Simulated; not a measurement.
# Glassy 77Na₂O-23TiO₂ (mol %): density of states

Glassy 77Na₂O-23TiO₂ (mol %). The cell has 66 atoms. It was melted and quenched with a classical force field, then relaxed with the functional used here. Computed with r²SCAN (a plane-wave cutoff of 500 eV and the Γ point alone). The curves show what each element contributes.

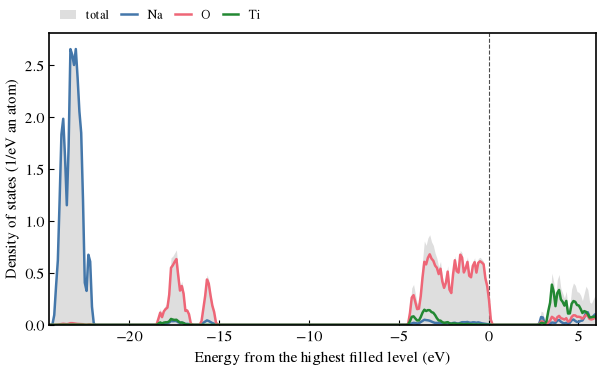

The gap between the highest filled and the lowest empty level is 3.0 eV. Only the Γ point was run; other k-points may narrow this a little. The uppermost 1.5 eV of filled states are almost all O p. In the first eV above the gap, Ti d has the largest share (about 65 %). Above the gap the curves fall short of the total, since atomic orbitals describe the empty states only in part. Gaps from r²SCAN are as a rule too small. This cell is one sample of the disorder; single levels at the edges of the gap, and with them its width, differ from sample to sample.

Run time: 16 s on 4 threads of Intel Xeon 6975P-C (Granite Rapids), shared host (SCF and DOS, r2SCAN, Na34Ti5O27, 66 atoms, k-mesh 1×1×1, cutoff 500 eV).
